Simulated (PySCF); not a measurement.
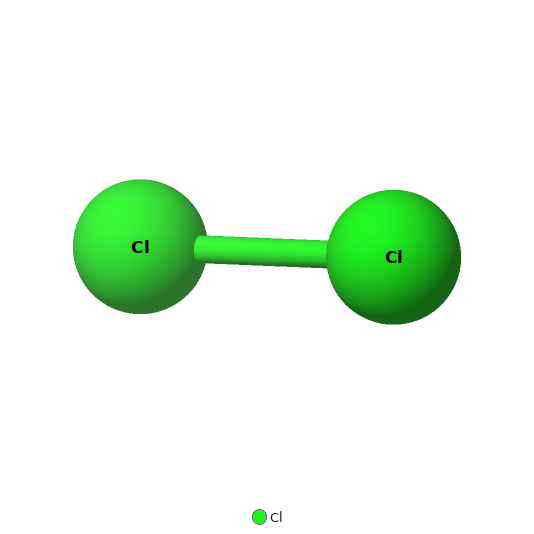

Computed geometry: GFN2-xTB optimisation. No frequency run is at hand to confirm it as a minimum. Method: PBE0/pcSseg-1, gas phase (PySCF 2.14.0).

Computed properties:

The species is Cl₂ (`ClCl`).
- HOMO energy (Kohn–Sham orbital): −8.87 eV
- LUMO energy (Kohn–Sham orbital): −3.46 eV
- HOMO–LUMO gap: 5.41 eV

The PBE0/pcSseg-1 NMR shielding run behind this (2 atoms in its input) took 1.2 s of wall time on one thread (processor not recorded).
